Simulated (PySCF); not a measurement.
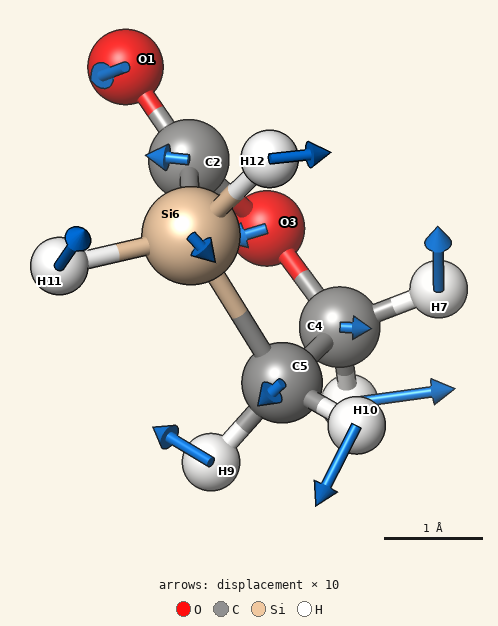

This is a relaxation of C$_{3}$H$_{6}$O$_{2}$Si. The starting structure is drawn; blue arrows show the displacements, magnified 10 times. The two geometries are superimposed by the best rigid fit.

Style: ball-and-stick. Shown from a free direction.

The start comes from GFN2-xTB. Its atoms were then displaced at random by about 0.01 Å.

Level of theory: PySCF, PBE0-D3(BJ)/def2-SVP geometry optimisation, gas phase. 

**Describe the change and its energy.**

The energy falls by 11.3 kJ/mol in 11 geometry steps. The largest move after the best rigid fit is that of an H atom, 0.11 Å. By element the largest moves are H 0.11 Å, O 0.07 Å, C 0.05 Å, Si 0.04 Å. Among the contacts that change: C–O 1.390 → 1.426 Å, C–H 1.072 → 1.099 Å, C–Si 1.907 → 1.882 Å, H–Si 1.464 → 1.487 Å. Bond angles that change, for instance: O–C–Si 126.7° → 131.0°, O–C–C 115.5° → 111.9°, H–Si–H 113.9° → 110.9°. Cost: 68 s on 1 thread of Arm Neoverse V1, with other jobs on the host.
